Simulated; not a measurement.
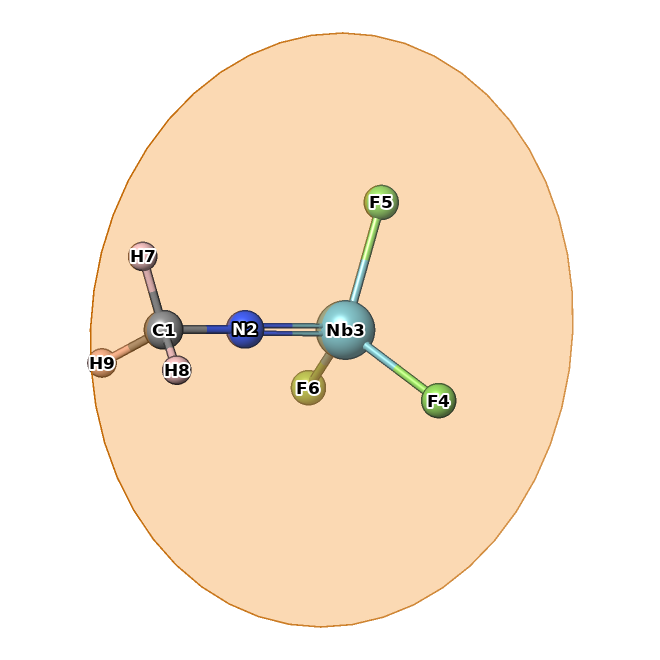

A disc through the centre of mass is drawn in. Depth is shown by fading: the farther an atom, the more it takes the colour of the background. Charge 0, singlet. Computed geometry: PBE-D4/def2-SVP optimisation. No frequency run is at hand to confirm it as a minimum.

> Is the plane of the disc a mirror plane of the structure?

Yes. The reflection leaves C1, N2, Nb3, F5, H7 in place and moves F4 ↔ F6; H8 ↔ H9. The point group is C3v.

A run of the calculation behind this (9 atoms in its input) needed 31 s (wall time) on 4 threads of Intel Xeon at 2.5 GHz. The host was shared with other jobs. The program was a development build.
